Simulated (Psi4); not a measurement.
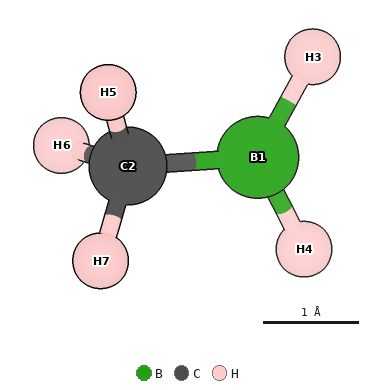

**Figure 1.** The structure as given in the input (ball-and-stick view, seen at a tilt; atoms are numbered from 1 in the order of the input).

**Run report: CH5B (charge −1), single-point calculation**

CH5B, charge −1, multiplicity 2, SMILES [BH2-]C, computed with SVWN-RPA/6-31+G*, UKS (Psi4 1.11).

The geometry was optimised with SVWN-RPA/6-31+G*.

### Input (ch5b.py)
```python
import psi4

psi4.set_memory(1600000000)
psi4.set_num_threads(1)
psi4.set_output_file('output.dat', False)

geom = psi4.geometry("""
-1 2
B     -0.48645519    -1.61857121     0.27002108
C      0.11337223     1.22324618     0.16363894
H      0.90548306    -3.07222792     1.35471820
H     -2.27483530    -2.48409223    -0.86123323
H      1.28229445     1.96954060     1.71928984
H      1.33410696     1.33821522    -1.55665623
H     -1.50057482     2.48447585    -0.22080694
units bohr
""")

psi4.set_options({
    'reference': 'uks',
})

energy_value = psi4.energy('svwn/6-31+G*', molecule=geom)
print(f'total energy {energy_value:.8f} hartree = {energy_value * 27.211386:.5f} eV')
for k, v in sorted(psi4.core.scalar_variables().items()):
    print(f'{k:45s} {v:18.10f}')
```

Launched with:
```bash
python ch5b.py
```

### Log
```
Psi4 1.11 release

   => Loading Basis Set <=

    Name: 6-31+G*
    Role: ORBITAL
    Keyword: BASIS

         ---------------------------------------------------------
                                   SCF
                              UKS Reference
                        1 Threads,   1525 MiB Core
         ---------------------------------------------------------

  ==> Geometry <==

    Molecular point group: c1
    Full point group: C1

    Geometry (in Bohr), charge = -1, multiplicity = 2:

       Center              X                  Y                   Z               Mass
    ------------   -----------------  -----------------  -----------------  -----------------
         B           -0.334911007738    -1.515084742179     0.078383627526    11.009305360000
         C            0.264916412262     1.326732647821    -0.027998512474    12.000000000000
         H            1.057027242262    -2.968741452179     1.163080747526     1.007825032230
         H           -2.123291117738    -2.380605762179    -1.052870682474     1.007825032230
         H            1.433838632262     2.073027067821     1.527652387526     1.007825032230
         H            1.485651142262     1.441701687821    -1.748293682474     1.007825032230
         H           -1.349030637738     2.587962317821    -0.412444392474     1.007825032230

  Running in c1 symmetry.

  Rotational constants: A =      3.14800  B =      0.72948  C =      0.66330 [cm^-1]
  Rotational constants: A =  94374.56166  B =  21869.15399  C =  19885.20152 [MHz]
  Nuclear repulsion =   31.806568704639897

  Charge       = -1
  Multiplicity = 2
  Electrons    = 17
  Nalpha       = 9
  Nbeta        = 8

  ==> Algorithm <==

  SCF Algorithm Type is DF.
  DIIS enabled.
  MOM disabled.
  Fractional occupation disabled.
  Guess Type is SAD.
  Energy threshold   = 1.00e-06
  Density threshold  = 1.00e-06
  Integral threshold = 1.00e-12

  ==> Primary Basis <==

  Basis Set: 6-31+G*
    Blend: 6-31+G*
    Number of shells: 26
    Number of basis functions: 48
    Number of Cartesian functions: 48
    Spherical Harmonics?: false
    Max angular momentum: 2

  ==> DFT Potential <==

   => LibXC <=

    Version 7.1.2

   => Composite Functional: SVWN <=

    Slater exchange
    Vosko, Wilk & Nusair (VWN5_RPA)

    Deriv               =              1
    GGA                 =          FALSE
    Meta                =          FALSE

    Exchange Hybrid     =          FALSE
    MP2 Hybrid          =          FALSE

   => Exchange Functionals <=

    1.0000         XC_LDA_X

   => Correlation Functionals <=

    1.0000   XC_LDA_C_VWN_RPA

   => LibXC Density Thresholds  <==

    XC_LDA_C_VWN_RPA:  1.00E-15
    XC_LDA_X:  1.00E-15

   => Molecular Quadrature <=

    Radial Scheme          =       TREUTLER
    Pruning Scheme         =           NONE
    Nuclear Scheme         =       TREUTLER

    Blocking Scheme        =         OCTREE
    BS radius alpha        =              1
    Pruning alpha          =              1
    Radial Points          =             75
    Spherical Points       =            302
    Total Points           =         153160
    Total Blocks           =           1187
    Max Points             =            256
    Max Functions          =             48
    Weights Tolerance      =       1.00E-15

   => Loading Basis Set <=

    Name: (6-31+G* AUX)
    Role: JKFIT
    Keyword: DF_BASIS_SCF

  ==> Integral Setup <==

  DFHelper Memory: AOs need 0.007 GiB; user supplied 1.066 GiB.
  SCF_SUBTYPE=INCORE selected. In-core MEM_DF algorithm will be used.
  Using in-core AOs.

  ==> MemDFJK: Density-Fitted J/K Matrices <==

    J tasked:                   Yes
    K tasked:                    No
    wK tasked:                   No
    Memory [MiB]:              1091
    Algorithm:                 Core
    Schwarz Cutoff:           1E-12
    Mask sparsity (%):       0.0000
    Fitting Condition:        1E-10

   => Auxiliary Basis Set <=

  Basis Set: (6-31+G* AUX)
    Blend: HEAVY-AUG-CC-PVDZ-JKFIT
    Number of shells: 101
    Number of basis functions: 327
    Number of Cartesian functions: 327
    Spherical Harmonics?: false
    Max angular momentum: 3

  Cached 100.0% of DFT collocation blocks in 0.052 [GiB].

  Minimum eigenvalue in the overlap matrix is 2.2881749280E-03.
  Reciprocal condition number of the overlap matrix is 3.0438680776E-04.
    Using symmetric orthogonalization.

  ==> Pre-Iterations <==

  SCF Guess: Superposition of Atomic Densities via on-the-fly atomic UHF (no occupation information).

   -------------------------
    Irrep   Nso     Nmo
   -------------------------
     A         48      48
   -------------------------
    Total      48      48
   -------------------------

  ==> Iterations <==

                           Total Energy        Delta E     RMS |[F,P]|

   @DF-UKS iter SAD:   -64.92561939929568   -6.49256e+01   0.00000e+00
   @DF-UKS iter   1:   -64.80958093487263    1.16038e-01   2.21951e-02 ADIIS/DIIS
   @DF-UKS iter   2:   -61.56253454529153    3.24705e+00   3.85373e-02 ADIIS/DIIS
   @DF-UKS iter   3:   -65.51575538960695   -3.95322e+00   2.56278e-03 ADIIS/DIIS
   @DF-UKS iter   4:   -65.52046890304436   -4.71351e-03   2.58913e-03 ADIIS/DIIS
   @DF-UKS iter   5:   -65.53299743612281   -1.25285e-02   6.65665e-04 ADIIS/DIIS
   @DF-UKS iter   6:   -65.53358775710312   -5.90321e-04   2.09947e-04 ADIIS/DIIS
   @DF-UKS iter   7:   -65.53366504408700   -7.72870e-05   6.46942e-05 DIIS
   @DF-UKS iter   8:   -65.53367312669822   -8.08261e-06   1.17004e-05 DIIS
   @DF-UKS iter   9:   -65.53367365089605   -5.24198e-07   2.73279e-06 DIIS
   @DF-UKS iter  10:   -65.53367368936632   -3.84703e-08   1.20192e-06 DIIS
   @DF-UKS iter  11:   -65.53367370090253   -1.15362e-08   2.64599e-07 DIIS
  Energy and wave function converged.

  ==> Post-Iterations <==

   Electrons on quadrature grid:
      Nalpha   =    9.0000772243 ; deviation = 7.722e-05
      Nbeta    =    8.0000100717 ; deviation = 1.007e-05
      Ntotal   =   17.0000872960 ; deviation = 8.730e-05

   @Spin Contamination Metric:   8.249637852E-04
   @S^2 Expected:                7.500000000E-01
   @S^2 Observed:                7.508249638E-01
   @S   Expected:                5.000000000E-01
   @S   Observed:                5.000000000E-01

    Orbital Energies [Eh]
    ---------------------

    Alpha Occupied:

       1A     -9.607536     2A     -6.209024     3A     -0.460405
       4A     -0.233248     5A     -0.202905     6A     -0.188230
       7A     -0.104669     8A     -0.079817     9A      0.085130

    Alpha Virtual:

      10A      0.099461    11A      0.139461    12A      0.143471
      13A      0.155049    14A      0.173322    15A      0.189985
      16A      0.192637    17A      0.244791    18A      0.288490
      19A      0.299671    20A      0.353484    21A      0.396705
      22A      0.416230    23A      0.446958    24A      0.642828
      25A      0.643946    26A      0.656084    27A      0.788477
      28A      0.807325    29A      0.859011    30A      0.914819
      31A      1.014980    32A      1.017880    33A      1.091823
      34A      1.153513    35A      1.228522    36A      1.360663
      37A      1.392269    38A      1.412049    39A      1.732313
      40A      1.770436    41A      1.849767    42A      2.102779
      43A      2.132140    44A      2.384319    45A      2.459659
      46A      2.549627    47A      3.629825    48A      4.370026

    Beta Occupied:

       1A     -9.607664     2A     -6.204348     3A     -0.457701
       4A     -0.223275     5A     -0.201369     6A     -0.183234
       7A     -0.099659     8A     -0.074691

    Beta Virtual:

       9A      0.105416    10A      0.113306    11A      0.150682
      12A      0.150985    13A      0.174862    14A      0.179411
      15A      0.192648    16A      0.203936    17A      0.250629
      18A      0.295419    19A      0.302160    20A      0.364719
      21A      0.407429    22A      0.421743    23A      0.455189
      24A      0.651785    25A      0.652444    26A      0.687945
      27A      0.794012    28A      0.812765    29A      0.861594
      30A      0.928829    31A      1.020415    32A      1.020657
      33A      1.102284    34A      1.156579    35A      1.233543
      36A      1.368127    37A      1.407635    38A      1.438013
      39A      1.736006    40A      1.797985    41A      1.856630
      42A      2.106873    43A      2.142860    44A      2.387326
      45A      2.461818    46A      2.553986    47A      3.648193
      48A      4.371384

    Final Occupation by Irrep:
              A
    DOCC [     8 ]
    SOCC [     1 ]
    NA   [     9 ]
    NB   [     8 ]

  @DF-UKS Final Energy:   -65.53367370090253

   => Energetics <=

    Nuclear Repulsion Energy =             31.8065687046398970
    One-Electron Energy =                -152.9820529744399096
    Two-Electron Energy =                  66.6684705406585181
    DFT Exchange-Correlation Energy =     -11.0266599717610365
    Empirical Dispersion Energy =           0.0000000000000000
    VV10 Nonlocal Energy =                  0.0000000000000000
    Total Energy =                        -65.5336737009025256

  UHF NO Occupations:
  HONO-2 :    7  A 1.9999378
  HONO-1 :    8  A 1.9997537
  HONO-0 :    9  A 1.0000000
  LUNO+0 :   10  A 0.0002463
  LUNO+1 :   11  A 0.0000622
  LUNO+2 :   12  A 0.0000543
  LUNO+3 :   13  A 0.0000477

Computation Completed

Properties will be evaluated at   0.000000,   0.000000,   0.000000 [a0]

Properties computed using the SCF density matrix

 Multipole Moments:

 ------------------------------------------------------------------------------------
     Multipole            Electronic (a.u.)      Nuclear  (a.u.)        Total (a.u.)
 ------------------------------------------------------------------------------------

 L = 1.  Multiply by 2.5417464519 to convert [e a0] to [Debye]
 Dipole X            :          0.1529069            0.4191387            0.5720456
 Dipole Y            :          0.9323108            1.1383160            2.0706269
 Dipole Z            :          0.0277790           -0.2989486           -0.2711695
 Magnitude           :                                                    2.1652401

 ------------------------------------------------------------------------------------

	total time  =          5 seconds =       0.08 minutes
```

### Standard output
```
total energy -65.53367370 hartree = -1783.26209 eV
CURRENT ENERGY                                    -65.5336737009
CURRENT REFERENCE ENERGY                          -65.5336737009
DD SOLVATION ENERGY                                 0.0000000000
DFT FUNCTIONAL TOTAL ENERGY                       -65.5336737009
DFT TOTAL ENERGY                                  -65.5336737009
DFT VV10 ENERGY                                     0.0000000000
DFT XC ENERGY                                     -11.0266599718
GRID ELECTRONS ALPHA                                9.0000772243
GRID ELECTRONS BETA                                 8.0000100717
GRID ELECTRONS TOTAL                               17.0000872960
NUCLEAR REPULSION ENERGY                           31.8065687046
ONE-ELECTRON ENERGY                              -152.9820529744
PCM POLARIZATION ENERGY                             0.0000000000
PE ENERGY                                           0.0000000000
SCF ITERATION ENERGY                              -65.5336737009
SCF ITERATIONS                                     11.0000000000
SCF TOTAL ENERGY                                  -65.5336737009
TWO-ELECTRON ENERGY                                66.6684705407
XC GRID RADIAL POINTS                              75.0000000000
XC GRID SPHERICAL POINTS                          302.0000000000
XC GRID TOTAL POINTS                           153160.0000000000
```

### Key numbers

| quantity | value |
| --- | --- |
| outcome | converged |
| total energy | −65.533674 hartree |
| basis functions | 48 |
| ⟨S²⟩ | 0.751 |
| hardware | 1 thread of Intel Xeon @ 2.50GHz (Skylake/Cascade Lake), 128 GiB of memory available, shared host |
| wall time | 6 s |
| peak memory | 0.26 GiB |

### Notes

The record of the run, not the program, notes: unbound anion.
